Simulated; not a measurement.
## MoCl3O: geometry relaxation

System: MoCl3O, multiplicity 2.
Method: wB97X-V/def2-SVP, UKS, core potentials def2-SVP.

Figures and captions count atoms from 1; the log counts them from 0 in places.

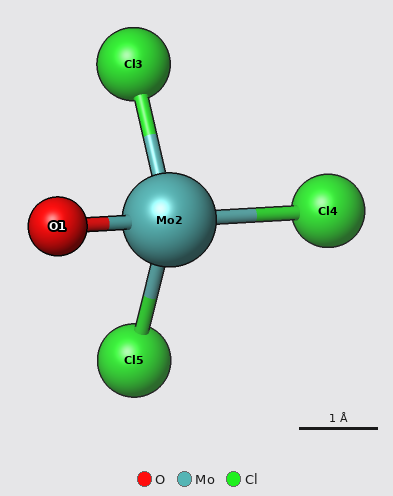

The starting structure (ball-and-stick view, seen at a tilt; atoms are numbered from 1 in the order of the input). Sticks mark near contacts.

### Input file
```yaml
crystal:
  periodic: [false, false, false]
  atoms:
    - {symbol: O, position_ang: [-0.647300, -1.552840, 0.739910]}
    - {symbol: Mo, position_ang: [-0.060260, -0.144860, 0.068810]}
    - {symbol: Cl, position_ang: [2.064980, -0.754570, 0.382320]}
    - {symbol: Cl, position_ang: [0.775250, 1.861870, -0.884910]}
    - {symbol: Cl, position_ang: [-1.084830, 1.131590, 1.588170]}
basis:
  gaussian:
    orbitals: def2-SVP
magnetization:
  spin_polarized: true
  initial_magnetization: 1
hamiltonian:
  xc: {name: wB97X-V}
relax: {}
```

Launched with:
```bash
dft run in.yaml --threads 8 --pin off --max-ram 17400MiB --events-out events.jsonl --progress --plain --runs-dir runs
```

### Output
```
The last accepted step is kept in runs//last_step.txt (removed where the run ends without a failure and the disk answers)
Functional definition: wB97X-V
  name "wB97X-V"
  parameter omega = 0.3/bohr
  parameter cx = 0.167
  parameter cx1 = 0.603
  parameter cx2 = 1.194
  parameter css0 = 0.556
  parameter css1 = -0.257
  parameter cos0 = 1.219
  parameter cos1 = -1.850
  parameter b = 6.0
  parameter c = 0.01
  exchange = spin_sum(e_x_unif_sr(omega)*poly(b97_u_x, 1 - cx, cx1, cx2)) + cx*exact_x_sr(omega) + exact_x_lr(omega)
  correlation = spin_sum(e_c_pw_same_spin*poly(b97_u_same, css0, css1))
      + integral(e_c_pw_opposite_spin*poly(b97_u_opposite, cos0, cos1)) + vv10(b, c)
1015 factors; integrals over basis functions are off by at most 1.9e-4 eV
279 factors; integrals over basis functions are off by at most 7.9e-7 eV
mean field evaluation 1: about -41442.6885 eV, gradient 4.8e1 eV
mean field evaluation 2: about -41352.9282 eV, gradient 1.6e2 eV
mean field evaluation 4: about -41452.6235 eV, gradient 5.8e0 eV
mean field evaluation 8: about -41452.8280 eV, gradient 2.4e-1 eV
mean field evaluation 16: about -41452.8303 eV, gradient 4.3e-3 eV
mean field evaluation 32: about -41452.2690 eV, gradient 2.8e0 eV
mean field -41452.83030955 eV, -1523.3634161383 hartree, gradient 2.2e-5 eV, S^2 0.757084; 2 other end points of the search recorded, 0 dependent functions left out
the calculation of the forces begins
reference -41452.83030651 eV, -1523.3634160268 hartree; 37, 36 occupied and 62, 63 virtual orbitals, 1015 factors
relax step   1: F+E_penalty+E_count = -41452.83030955 eV  Δ(F+E_penalty+E_count) = +0.000e0 eV  max|allowed force component| = 1.512e0 eV/Å  Δτ_max = 0.0000 Å  (88 SCF iters, accepted)
these checks for a lower state are left out or cut short: starts, cluster_reference, orbital_swaps, neighbouring_geometries, increment
1015 factors; integrals over basis functions are off by at most 1.8e-4 eV
279 factors; integrals over basis functions are off by at most 7.3e-7 eV
mean field -41453.44400174 eV, -1523.3859689104 hartree, gradient 2.3e-5 eV, S^2 0.756390; 0 other end points of the search recorded, 0 dependent functions left out
[... from here on the field's lines of each further geometry are left out, up to the last ...]
relax step   2: F+E_penalty+E_count = -41453.44400174 eV  Δ(F+E_penalty+E_count) = -6.137e-1 eV  max|allowed force component| = 2.222e0 eV/Å  Δτ_max = 0.1949 Å  (75 SCF iters, accepted)
relax step   3: F+E_penalty+E_count = -41453.90425685 eV  Δ(F+E_penalty+E_count) = -4.603e-1 eV  max|allowed force component| = 2.798e0 eV/Å  Δτ_max = 0.1948 Å  (72 SCF iters, accepted)
relax step   4: F+E_penalty+E_count = -41454.34007680 eV  Δ(F+E_penalty+E_count) = -4.358e-1 eV  max|allowed force component| = 1.645e0 eV/Å  Δτ_max = 0.2000 Å  (67 SCF iters, accepted)
relax step   5: F+E_penalty+E_count = -41454.56070354 eV  Δ(F+E_penalty+E_count) = -2.206e-1 eV  max|allowed force component| = 7.108e-1 eV/Å  Δτ_max = 0.2000 Å  (72 SCF iters, accepted)
relax step   6: F+E_penalty+E_count = -41454.59357724 eV  Δ(F+E_penalty+E_count) = -3.287e-2 eV  max|allowed force component| = 6.077e-1 eV/Å  Δτ_max = 0.1863 Å  (67 SCF iters, accepted)
relax step   7: F+E_penalty+E_count = -41454.55712801 eV  Δ(F+E_penalty+E_count) = +3.645e-2 eV  max|allowed force component| = 8.343e-1 eV/Å  Δτ_max = 0.1155 Å  (80 SCF iters, rejected (line search))
relax step   8: F+E_penalty+E_count = -41454.61475129 eV  Δ(F+E_penalty+E_count) = -2.117e-2 eV  max|allowed force component| = 1.380e-1 eV/Å  Δτ_max = 0.0564 Å  (71 SCF iters, accepted)
relax step   9: F+E_penalty+E_count = -41454.61537035 eV  Δ(F+E_penalty+E_count) = -6.191e-4 eV  max|allowed force component| = 5.759e-2 eV/Å  Δτ_max = 0.0122 Å  (63 SCF iters, accepted)
relax step  10: F+E_penalty+E_count = -41454.61534796 eV  Δ(F+E_penalty+E_count) = +2.238e-5 eV  max|allowed force component| = 1.715e-2 eV/Å  Δτ_max = 0.0041 Å  (62 SCF iters, rejected (line search))
the calculation of the forces begins
reference -41454.61540637 eV, -1523.4290172366 hartree; 37, 36 occupied and 62, 63 virtual orbitals, 1015 factors
relax step  11: F+E_penalty+E_count = -41454.61540963 eV  Δ(F+E_penalty+E_count) = -3.928e-5 eV  max|allowed force component| = 6.390e-3 eV/Å  Δτ_max = 0.0018 Å  (60 SCF iters, accepted)
1015 factors; integrals over basis functions are off by at most 3.9e-4 eV
279 factors; integrals over basis functions are off by at most 4.8e-7 eV
mean field evaluation 128: about -41454.6153 eV, gradient 4.5e-2 eV
```

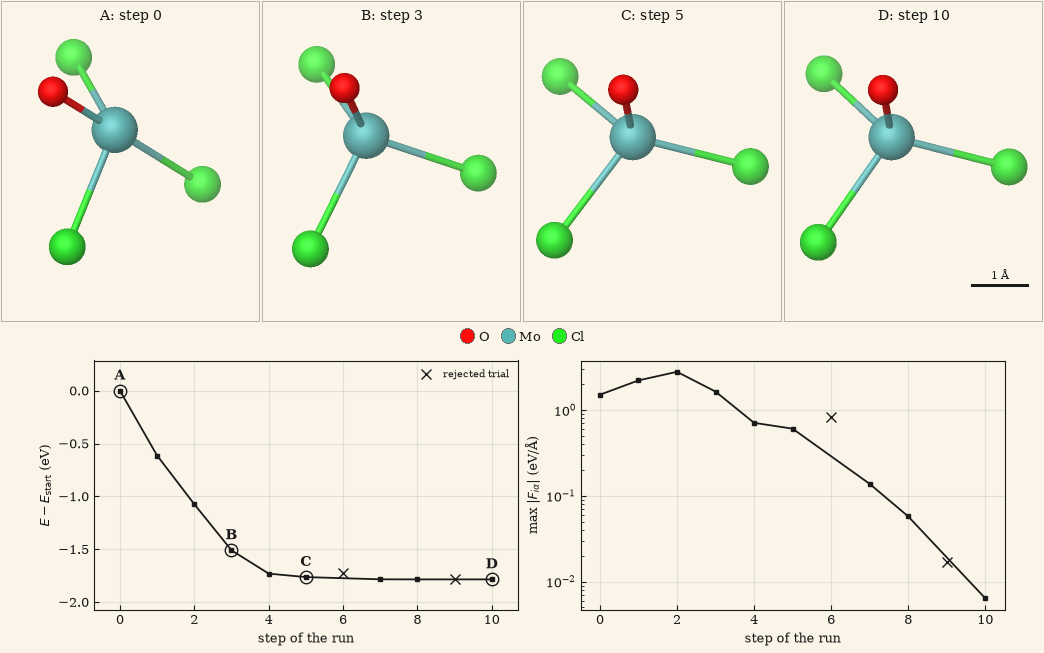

Frames of the relaxation (ball-and-stick view, seen at a tilt) above the curves, on which the letters mark them (the first geometry is step 0 here and step 1 in the log).

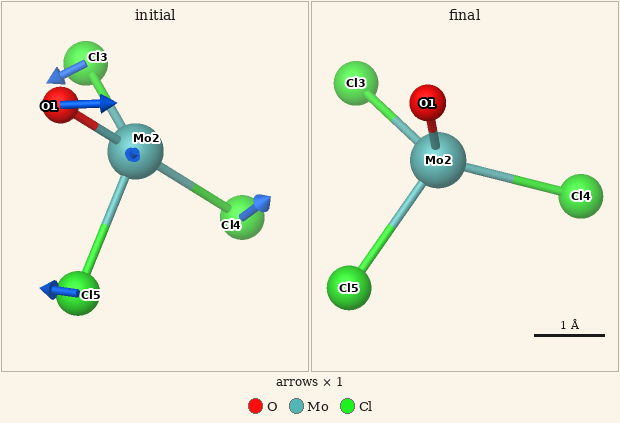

Before (left) and after (right) the relaxation, at one scale (ball-and-stick view, seen at a tilt). The blue arrows give the displacements, at true length. The energy falls by 1.785 eV in 10 geometry steps. Largest force component: 1.5 eV/Å at the start, 0.0064 eV/Å at the end. The line search rejected the trial steps at points 6, 9 (counted from 0) and went back. O1 moves most after the best rigid fit: 0.83 Å. Largest moves by element: O 0.83 Å, Cl 0.75 Å, Mo 0.28 Å. Distances before and after: Mo2–Cl4 2.374 → 2.262 Å, O1–Mo2 1.667 → 1.634 Å, Mo2–Cl3 2.233 → 2.258 Å. Among the angles that change: O1–Mo2–Cl4 179.9° → 119.4°, Cl3–Mo2–Cl4 87.3° → 111.0°, Cl3–Mo2–Cl5 119.8° → 99.0°. (Atoms are counted from 1 in the order of the input.)

```
mean field -41454.61540963 eV, -1523.4290173563 hartree, gradient 2.6e-5 eV, S^2 0.754350; 3 other end points of the search recorded, 0 dependent functions left out
the calculation of the forces begins
reference -41454.61540637 eV, -1523.4290172366 hartree; 37, 36 occupied and 62, 63 virtual orbitals, 1015 factors
Total energy: -41454.61540637 eV, -1523.4290172366 hartree
Atom 0 at    -0.803034    -1.324860    -0.023094 Å, force     0.003691     0.005681     0.000837 eV/Å
Atom 1 at     0.097748     0.013646     0.233363 Å, force    -0.003579    -0.006390     0.000433 eV/Å
Atom 2 at     2.098782    -0.669616     1.025288 Å, force     0.000426    -0.000494     0.000224 eV/Å
Atom 3 at     0.355441     1.514948    -1.438214 Å, force    -0.000121     0.001172    -0.001967 eV/Å
Atom 4 at    -0.701098     1.007071     2.096958 Å, force    -0.000417     0.000030     0.000473 eV/Å
Dipole moment:    -0.041409     0.047401    -0.184607 e Å
```

### Trajectory as extended XYZ (Å, eV, eV/Å), 11 frames, from step=1 to step=11
```
5
Properties=species:S:1:pos:R:3:forces:R:3 step=1 energy=-41452.83031
O    -0.6473   -1.5528    0.7399   -0.3308   0.3131  -1.3573
Mo   -0.0603   -0.1449    0.0688    0.5129  -0.1053   1.5125
Cl    2.0650   -0.7546    0.3823    0.4169  -0.1013   0.1852
Cl    0.7752    1.8619   -0.8849   -0.4763  -0.3284  -0.7326
Cl   -1.0848    1.1316    1.5882   -0.1227   0.2219   0.3922
5
Properties=species:S:1:pos:R:3:forces:R:3 step=2 energy=-41453.44400
O    -0.7315   -1.5830    0.5667    0.7566   2.2216  -1.5026
Mo    0.0175   -0.1043    0.2089   -0.3972  -1.3715   1.1155
Cl    2.1416   -0.7629    0.4449    0.1174   0.0038   0.3664
Cl    0.7050    1.8222   -1.0065   -0.6283  -0.8375  -0.3331
Cl   -1.0848    1.1692    1.6802    0.1515  -0.0165   0.3538
5
Properties=species:S:1:pos:R:3:forces:R:3 step=3 energy=-41453.90426
O    -0.7756   -1.5387    0.3822    1.3908   2.7976  -0.7448
Mo    0.0768   -0.0677    0.3068   -1.2319  -1.8997  -0.2437
Cl    2.1844   -0.7613    0.5370    0.2111  -0.0279   0.4523
Cl    0.6130    1.7329   -1.1076   -0.5086  -0.8856   0.0558
Cl   -1.0507    1.1760    1.7759    0.1386   0.0155   0.4804
5
Properties=species:S:1:pos:R:3:forces:R:3 step=4 energy=-41454.34008
O    -0.7991   -1.4683    0.2106    0.8524   1.6454  -0.3478
Mo    0.0776   -0.0460    0.2750   -0.8168  -1.1311  -0.3627
Cl    2.1599   -0.7145    0.7299    0.1958  -0.0388   0.3415
Cl    0.5167    1.6477   -1.2256   -0.3102  -0.5069  -0.0174
Cl   -0.9073    1.1223    1.9045    0.0786   0.0315   0.3865
5
Properties=species:S:1:pos:R:3:forces:R:3 step=5 energy=-41454.56070
O    -0.8308   -1.4022    0.0245    0.4720   0.7108   0.1214
Mo    0.0740   -0.0415    0.2587   -0.3097  -0.2407  -0.4328
Cl    2.1393   -0.6514    0.9142   -0.0318  -0.1031   0.1554
Cl    0.4219    1.5537   -1.3263   -0.1379  -0.2402   0.0159
Cl   -0.7566    1.0827    2.0232    0.0074  -0.1267   0.1401
5
Properties=species:S:1:pos:R:3:forces:R:3 step=6 energy=-41454.59358
O    -0.8092   -1.3235   -0.0417    0.2250   0.3841  -0.0144
Mo    0.0907    0.0248    0.1983    0.0026  -0.3833   0.6077
Cl    2.0733   -0.6531    1.0883   -0.2185   0.0701  -0.2582
Cl    0.3405    1.5168   -1.4808   -0.0054  -0.0125   0.0052
Cl   -0.6475    0.9763    2.1301   -0.0036  -0.0583  -0.3403
5
Properties=species:S:1:pos:R:3:forces:R:3 step=7 energy=-41454.55713 accepted=F
O    -0.7985   -1.2732   -0.0926   -0.0508  -0.3298   0.3889
Mo    0.1227    0.0140    0.2988   -0.1417   0.2895  -0.8343
Cl    2.1446   -0.6906    1.0056    0.0480  -0.0701   0.1625
Cl    0.3218    1.4523   -1.4288    0.1347   0.1584   0.1064
Cl   -0.7428    1.0386    2.1112    0.0097  -0.0480   0.1765
5
Properties=species:S:1:pos:R:3:forces:R:3 step=8 energy=-41454.61475
O    -0.8034   -1.3208   -0.0306    0.0888   0.1258   0.0348
Mo    0.0992    0.0180    0.2308   -0.0855  -0.1380  -0.0064
Cl    2.0941   -0.6679    1.0381   -0.0042   0.0033  -0.0240
Cl    0.3497    1.5117   -1.4488    0.0089   0.0033   0.0184
Cl   -0.6917    1.0003    2.1047   -0.0080   0.0057  -0.0228
5
Properties=species:S:1:pos:R:3:forces:R:3 step=9 energy=-41454.61537
O    -0.8030   -1.3245   -0.0239    0.0352   0.0521   0.0104
Mo    0.0981    0.0147    0.2332   -0.0386  -0.0576  -0.0106
Cl    2.0980   -0.6695    1.0268    0.0036   0.0001  -0.0014
Cl    0.3548    1.5146   -1.4397    0.0016   0.0021   0.0011
Cl   -0.7000    1.0061    2.0980   -0.0018   0.0033   0.0006
5
Properties=species:S:1:pos:R:3:forces:R:3 step=10 energy=-41454.61535 accepted=F
O    -0.8048   -1.3262   -0.0250    0.0047   0.0008   0.0109
Mo    0.0968    0.0114    0.2338    0.0053   0.0171  -0.0131
Cl    2.0996   -0.6675    1.0250   -0.0032  -0.0079   0.0008
Cl    0.3561    1.5147   -1.4358   -0.0021  -0.0032   0.0002
Cl   -0.6998    1.0088    2.0963   -0.0047  -0.0068   0.0012
5
Properties=species:S:1:pos:R:3:forces:R:3 step=11 energy=-41454.61541
O    -0.8030   -1.3249   -0.0231    0.0037   0.0057   0.0008
Mo    0.0977    0.0136    0.2334   -0.0036  -0.0064   0.0004
Cl    2.0988   -0.6696    1.0253    0.0004  -0.0005   0.0002
Cl    0.3554    1.5149   -1.4382   -0.0001   0.0012  -0.0020
Cl   -0.7011    1.0071    2.0970   -0.0004   0.0000   0.0005
```

### Results in brief

```csv
quantity,value
outcome,converged
total energy,−1523.429017 hartree
basis functions,99
largest force,0.007 eV/Å
⟨S²⟩,0.754
SCF solution under orbital rotations,stable
dipole moment,0.94 D
hardware,"8 threads of Arm Neoverse V1, 24 GiB of memory available, shared host"
wall time,87 s (CPU time 11 min)
peak memory,0.62 GiB
```
